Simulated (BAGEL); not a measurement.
# doublet [C4H8O2]+: levels of theory compared

We compute a comparison of 3 runs (UHF/STO-3G, UHF/3-21G, ROHF/6-31G*) of doublet [C4H8O2]+. 

Program for the calculation: BAGEL 1.2.2.

1 further run of the same task is left out (set aside as unsound or not needed). Runs told in other sessions of the task aren't counted.

### 1 The system as given

[C4H8O2]+: 14 atoms, total charge +1, spin state doublet. As SMILES of the parent species, `CC1OCCO1`. The coordinates come from a PBE0-D4/def2-TZVP relaxation. This is one conformer, not always the lowest. That shape belongs to the parent species and isn't relaxed for this state.

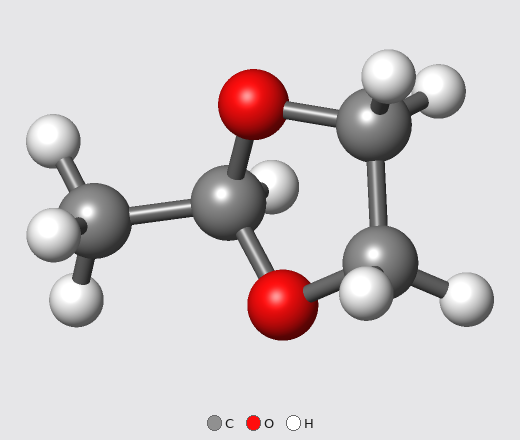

The structure, seen from a chosen angle (carbon grey, oxygen red, hydrogen white).

### 2 The energy at UHF/STO-3G (density fitting with cc-pvqz-jkfit) (run 1)

The input, hf.json:

```json
{ "bagel" : [

{
  "title" : "molecule",
  "basis" : "sto-3g",
  "df_basis" : "cc-pvqz-jkfit",
  "angstrom" : "true",
  "geometry" : [
    { "atom" : "C", "xyz" : [   -0.003450,   -1.525140,   -1.375460 ] },
    { "atom" : "C", "xyz" : [   -0.284810,   -0.665480,   -0.180160 ] },
    { "atom" : "O", "xyz" : [    0.889530,   -0.412070,    0.541000 ] },
    { "atom" : "C", "xyz" : [    0.591770,    0.740530,    1.295600 ] },
    { "atom" : "C", "xyz" : [   -0.297700,    1.554300,    0.352640 ] },
    { "atom" : "O", "xyz" : [   -0.775550,    0.597900,   -0.576540 ] },
    { "atom" : "H", "xyz" : [    0.375510,   -2.496820,   -1.055720 ] },
    { "atom" : "H", "xyz" : [    0.738000,   -1.037790,   -2.009810 ] },
    { "atom" : "H", "xyz" : [   -0.920550,   -1.675350,   -1.946180 ] },
    { "atom" : "H", "xyz" : [   -1.025480,   -1.140000,    0.489930 ] },
    { "atom" : "H", "xyz" : [    0.054530,    0.470630,    2.214910 ] },
    { "atom" : "H", "xyz" : [    1.524720,    1.237490,    1.560580 ] },
    { "atom" : "H", "xyz" : [    0.264160,    2.320320,   -0.189230 ] },
    { "atom" : "H", "xyz" : [   -1.130690,    2.031470,    0.878420 ] }
  ]
},
{ "title" : "uhf", "charge" : 1, "nopen" : 1 },
{ "title" : "print", "file" : "orbitals.molden", "orbitals" : "true" }

]}
```

The run is started by

```console
$ BAGEL_NUM_THREADS=1 BAGEL hf.json > hf.out
```

The program printed:

```text
* using 1 threads per process

  ===============================================================
  ===============================================================

  *** Geometry ***

  { "atom" : "C", "xyz" : [     -0.006520,     -2.882097,     -2.599243 ] },
  { "atom" : "C", "xyz" : [     -0.538213,     -1.257575,     -0.340453 ] },
  { "atom" : "O", "xyz" : [      1.680968,     -0.778699,      1.022342 ] },
  { "atom" : "C", "xyz" : [      1.118283,      1.399399,      2.448329 ] },
  { "atom" : "C", "xyz" : [     -0.562571,      2.937201,      0.666393 ] },
  { "atom" : "O", "xyz" : [     -1.465577,      1.129867,     -1.089503 ] },
  { "atom" : "H", "xyz" : [      0.709611,     -4.718306,     -1.995022 ] },
  { "atom" : "H", "xyz" : [      1.394618,     -1.961139,     -3.797990 ] },
  { "atom" : "H", "xyz" : [     -1.739587,     -3.165953,     -3.677747 ] },
  { "atom" : "H", "xyz" : [     -1.937876,     -2.154288,      0.925834 ] },
  { "atom" : "H", "xyz" : [      0.103047,      0.889362,      4.185573 ] },
  { "atom" : "H", "xyz" : [      2.881303,      2.338517,      2.949069 ] },
  { "atom" : "H", "xyz" : [      0.499190,      4.384769,     -0.357593 ] },
  { "atom" : "H", "xyz" : [     -2.136694,      3.838922,      1.659973 ] },

  Number of auxiliary basis functions:     1044

  Since a DF basis is specified, we compute 2- and 3-index integrals:
    o Being stored without compression. Storage requirement is 0.012 GB

  Number of basis functions:       38
  Number of electrons      :       48

    * METHOD: MOLECULE                             1.36

  *** Open-shell HF ***

  === Nuclear Repulsion ===
   264.3014186416

      * DIIS with orbital gradients will be used.

  === UHF iteration (sto-3g) ===
      0       -301.56777578          0.03371953           0.20
      1       -301.70187656          0.01207797           0.20
      2       -301.72374111          0.00609907           0.20
      3       -301.73414362          0.00438319           0.19
      4       -301.75070965          0.00285010           0.19
      5       -301.75810444          0.00078688           0.19
      6       -301.75811601          0.00120938           0.19
      7       -301.75845911          0.00040591           0.19
      8       -301.75854624          0.00048598           0.19
      9       -301.75864956          0.00015041           0.20
     10       -301.75868002          0.00009704           0.20
     11       -301.75869358          0.00005891           0.19
     12       -301.75869856          0.00002489           0.19
     13       -301.75869910          0.00000724           0.19
     14       -301.75869921          0.00000272           0.19
     15       -301.75869924          0.00000159           0.19
     16       -301.75869925          0.00000061           0.20
     17       -301.75869925          0.00000020           0.19
     18       -301.75869925          0.00000011           0.19
     19       -301.75869925          0.00000006           0.19
     20       -301.75869925          0.00000003           0.19
     21       -301.75869925          0.00000001           0.19
     22       -301.75869925          0.00000000           0.18
    * SCF iteration converged.

    * S^2 (UHF) is 0.7588

    * Permanent dipole moment:
           (    0.874840,    -0.908836,    -0.152827) a.u.

    * METHOD: UHF                                  4.60

    * METHOD: PRINT                                0.00

  ===============================================================
```

Wall time 6.3 s (1 thread of Arm Neoverse V1, shared host); peak memory 0.12 GiB.

### 3 A single-point energy at UHF/3-21G (density fitting with cc-pvqz-jkfit) (run 2)

The input, input.json:

```json
{ "bagel": [

{
  "title": "molecule",
  "basis": "3-21g",
  "df_basis": "cc-pvqz-jkfit",
  "angstrom": "true",
  "geometry": [
    { "atom": "C", "xyz": [      -0.003450,      -1.525140,      -1.375460 ] },
    { "atom": "C", "xyz": [      -0.284810,      -0.665480,      -0.180160 ] },
    { "atom": "O", "xyz": [       0.889530,      -0.412070,       0.541000 ] },
    { "atom": "C", "xyz": [       0.591770,       0.740530,       1.295600 ] },
    { "atom": "C", "xyz": [      -0.297700,       1.554300,       0.352640 ] },
    { "atom": "O", "xyz": [      -0.775550,       0.597900,      -0.576540 ] },
    { "atom": "H", "xyz": [       0.375510,      -2.496820,      -1.055720 ] },
    { "atom": "H", "xyz": [       0.738000,      -1.037790,      -2.009810 ] },
    { "atom": "H", "xyz": [      -0.920550,      -1.675350,      -1.946180 ] },
    { "atom": "H", "xyz": [      -1.025480,      -1.140000,       0.489930 ] },
    { "atom": "H", "xyz": [       0.054530,       0.470630,       2.214910 ] },
    { "atom": "H", "xyz": [       1.524720,       1.237490,       1.560580 ] },
    { "atom": "H", "xyz": [       0.264160,       2.320320,      -0.189230 ] },
    { "atom": "H", "xyz": [      -1.130690,       2.031470,       0.878420 ] }
  ]
},

{ "title": "uhf", "charge": 1, "nopen": 1 },

{ "title": "print", "file": "orbitals.molden", "orbitals": "true" }

]}
```

The run is started by

```console
$ BAGEL_NUM_THREADS=1 BAGEL input.json > input.out
```

The program printed:

```text
* using 1 threads per process

  ===============================================================
  ===============================================================

  *** Geometry ***

  { "atom" : "C", "xyz" : [     -0.006520,     -2.882097,     -2.599243 ] },
  { "atom" : "C", "xyz" : [     -0.538213,     -1.257575,     -0.340453 ] },
  { "atom" : "O", "xyz" : [      1.680968,     -0.778699,      1.022342 ] },
  { "atom" : "C", "xyz" : [      1.118283,      1.399399,      2.448329 ] },
  { "atom" : "C", "xyz" : [     -0.562571,      2.937201,      0.666393 ] },
  { "atom" : "O", "xyz" : [     -1.465577,      1.129867,     -1.089503 ] },
  { "atom" : "H", "xyz" : [      0.709611,     -4.718306,     -1.995022 ] },
  { "atom" : "H", "xyz" : [      1.394618,     -1.961139,     -3.797990 ] },
  { "atom" : "H", "xyz" : [     -1.739587,     -3.165953,     -3.677747 ] },
  { "atom" : "H", "xyz" : [     -1.937876,     -2.154288,      0.925834 ] },
  { "atom" : "H", "xyz" : [      0.103047,      0.889362,      4.185573 ] },
  { "atom" : "H", "xyz" : [      2.881303,      2.338517,      2.949069 ] },
  { "atom" : "H", "xyz" : [      0.499190,      4.384769,     -0.357593 ] },
  { "atom" : "H", "xyz" : [     -2.136694,      3.838922,      1.659973 ] },

  Number of auxiliary basis functions:     1044

  Since a DF basis is specified, we compute 2- and 3-index integrals:
    o Being stored without compression. Storage requirement is 0.041 GB

  Number of basis functions:       70
  Number of electrons      :       48

    * METHOD: MOLECULE                             1.39

  *** Open-shell HF ***

  === Nuclear Repulsion ===
   264.3014186416

      * DIIS with orbital gradients will be used.

  === UHF iteration (3-21g) ===
      0       -303.61863666          0.03418043           0.36
      1       -303.75218590          0.01974006           0.36
      2       -303.78526827          0.01116650           0.35
      3       -303.80049413          0.00355760           0.37
      4       -303.80928219          0.00187800           0.39
      5       -303.81239405          0.00073499           0.37
      6       -303.81287531          0.00029451           0.36
      7       -303.81295127          0.00021420           0.35
      8       -303.81298564          0.00017331           0.35
      9       -303.81303106          0.00011733           0.36
     10       -303.81305476          0.00008328           0.36
     11       -303.81307033          0.00004913           0.35
     12       -303.81307478          0.00002732           0.36
     13       -303.81307617          0.00001507           0.36
     14       -303.81307648          0.00000805           0.35
     15       -303.81307656          0.00000438           0.36
     16       -303.81307657          0.00000268           0.35
     17       -303.81307658          0.00000185           0.35
     18       -303.81307659          0.00000148           0.36
     19       -303.81307659          0.00000103           0.36
     20       -303.81307659          0.00000062           0.36
     21       -303.81307659          0.00000029           0.37
     22       -303.81307659          0.00000016           0.37
     23       -303.81307659          0.00000011           0.37
     24       -303.81307659          0.00000005           0.36
     25       -303.81307659          0.00000003           0.36
     26       -303.81307659          0.00000002           0.37
     27       -303.81307659          0.00000002           0.37
     28       -303.81307659          0.00000001           0.36
     29       -303.81307659          0.00000001           0.35
    * SCF iteration converged.

    * S^2 (UHF) is 0.7607

    * Permanent dipole moment:
           (    0.848925,    -1.018289,    -0.341704) a.u.

    * METHOD: UHF                                 11.19

    * METHOD: PRINT                                0.01

  ===============================================================
```

Wall time 13 s (1 thread of Arm Neoverse V1, shared host); peak memory 0.19 GiB.

### 4 The energy at ROHF/6-31G(d) (density fitting with cc-pvqz-jkfit, spherical functions) (run 3)

The input, job.json:

```json
{ "bagel" : [

{
  "title" : "molecule",
  "basis" : "6-31gs.json",
  "df_basis" : "cc-pvqz-jkfit",
  "angstrom" : true,
  "geometry" : [
    { "atom" : "C", "xyz" : [      -0.003450,      -1.525140,      -1.375460 ] },
    { "atom" : "C", "xyz" : [      -0.284810,      -0.665480,      -0.180160 ] },
    { "atom" : "O", "xyz" : [       0.889530,      -0.412070,       0.541000 ] },
    { "atom" : "C", "xyz" : [       0.591770,       0.740530,       1.295600 ] },
    { "atom" : "C", "xyz" : [      -0.297700,       1.554300,       0.352640 ] },
    { "atom" : "O", "xyz" : [      -0.775550,       0.597900,      -0.576540 ] },
    { "atom" : "H", "xyz" : [       0.375510,      -2.496820,      -1.055720 ] },
    { "atom" : "H", "xyz" : [       0.738000,      -1.037790,      -2.009810 ] },
    { "atom" : "H", "xyz" : [      -0.920550,      -1.675350,      -1.946180 ] },
    { "atom" : "H", "xyz" : [      -1.025480,      -1.140000,       0.489930 ] },
    { "atom" : "H", "xyz" : [       0.054530,       0.470630,       2.214910 ] },
    { "atom" : "H", "xyz" : [       1.524720,       1.237490,       1.560580 ] },
    { "atom" : "H", "xyz" : [       0.264160,       2.320320,      -0.189230 ] },
    { "atom" : "H", "xyz" : [      -1.130690,       2.031470,       0.878420 ] }
  ]
},

{ "title" : "rohf", "charge" : 1, "nopen" : 1 },

{ "title" : "print", "file" : "orbitals.molden", "orbitals" : true }

]}
```

The basis set 6-31G* is read from a file made from the Basis Set Exchange's data (not shown).

The run is started by

```console
$ BAGEL_NUM_THREADS=1 BAGEL job.json > job.out
```

The program printed:

```text
* using 1 threads per process

  ===============================================================
  ===============================================================

  *** Geometry ***

  { "atom" : "C", "xyz" : [     -0.006520,     -2.882097,     -2.599243 ] },
  { "atom" : "C", "xyz" : [     -0.538213,     -1.257575,     -0.340453 ] },
  { "atom" : "O", "xyz" : [      1.680968,     -0.778699,      1.022342 ] },
  { "atom" : "C", "xyz" : [      1.118283,      1.399399,      2.448329 ] },
  { "atom" : "C", "xyz" : [     -0.562571,      2.937201,      0.666393 ] },
  { "atom" : "O", "xyz" : [     -1.465577,      1.129867,     -1.089503 ] },
  { "atom" : "H", "xyz" : [      0.709611,     -4.718306,     -1.995022 ] },
  { "atom" : "H", "xyz" : [      1.394618,     -1.961139,     -3.797990 ] },
  { "atom" : "H", "xyz" : [     -1.739587,     -3.165953,     -3.677747 ] },
  { "atom" : "H", "xyz" : [     -1.937876,     -2.154288,      0.925834 ] },
  { "atom" : "H", "xyz" : [      0.103047,      0.889362,      4.185573 ] },
  { "atom" : "H", "xyz" : [      2.881303,      2.338517,      2.949069 ] },
  { "atom" : "H", "xyz" : [      0.499190,      4.384769,     -0.357593 ] },
  { "atom" : "H", "xyz" : [     -2.136694,      3.838922,      1.659973 ] },

  Number of auxiliary basis functions:     1044

  Since a DF basis is specified, we compute 2- and 3-index integrals:
    o Being stored without compression. Storage requirement is 0.084 GB

  Number of basis functions:      100
  Number of electrons      :       48

    * METHOD: MOLECULE                             1.57

  *** Open-shell HF ***

  === Nuclear Repulsion ===
   264.3014186416

      * DIIS with orbital gradients will be used.

  === ROHF iteration (6-31gs.json) ===
      0       -305.22435165          0.03230199           0.55
      1       -305.39527774          0.02105209           0.54
      2       -305.44811390          0.01290762           0.54
      3       -305.48496812          0.00356473           0.54
      4       -305.49543120          0.00208723           0.55
      5       -305.50089740          0.00111867           0.55
      6       -305.50260790          0.00033623           0.56
      7       -305.50337682          0.00016103           0.54
      8       -305.50337164          0.00011641           0.54
      9       -305.50340790          0.00009032           0.56
     10       -305.50344125          0.00006553           0.57
     11       -305.50346387          0.00003097           0.56
     12       -305.50347774          0.00001796           0.54
     13       -305.50347976          0.00001095           0.54
     14       -305.50347972          0.00000455           0.55
     15       -305.50347861          0.00000283           0.54
     16       -305.50347847          0.00000179           0.54
     17       -305.50347842          0.00000097           0.54
     18       -305.50347847          0.00000065           0.54
     19       -305.50347847          0.00000046           0.55
     20       -305.50347853          0.00000035           0.55
     21       -305.50347853          0.00000021           0.54
     22       -305.50347855          0.00000008           0.54
     23       -305.50347857          0.00000005           0.55
     24       -305.50347857          0.00000003           0.55
     25       -305.50347857          0.00000002           0.55
     26       -305.50347857          0.00000001           0.54
     27       -305.50347857          0.00000000           0.54
    * SCF iteration converged.

    * S^2 (ROHF) is 0.7500

    * Permanent dipole moment:
           (    0.841647,    -0.970727,    -0.236580) a.u.

    * METHOD: ROHF                                15.87

    * METHOD: PRINT                                0.02

  ===============================================================
```

Wall time 18 s (1 thread of Arm Neoverse V1, shared host); peak memory 0.28 GiB.

### 5 All runs side by side

| run | level | energy (Eh) | ⟨S²⟩ | wall time |
| --- | --- | --- | --- | --- |
| 1 | UHF/STO-3G (density fitting with cc-pvqz-jkfit) | -301.758699 | 0.759 | 6.3 s |
| 2 | UHF/3-21G (density fitting with cc-pvqz-jkfit) | -303.813077 | 0.761 | 13 s |
| 3 | ROHF/6-31G* (density fitting with cc-pvqz-jkfit, spherical functions) | -305.503479 | 0.750 | 18 s |

### 6 Outcome

```
           quantity          value
run 3: total energy  -305.50348 Eh
        run 3: ⟨S²⟩          0.750
```

**Reading.** In run 1 the basis is minimal, so the values are rough. All runs together took 37 s, the longest 18 s.
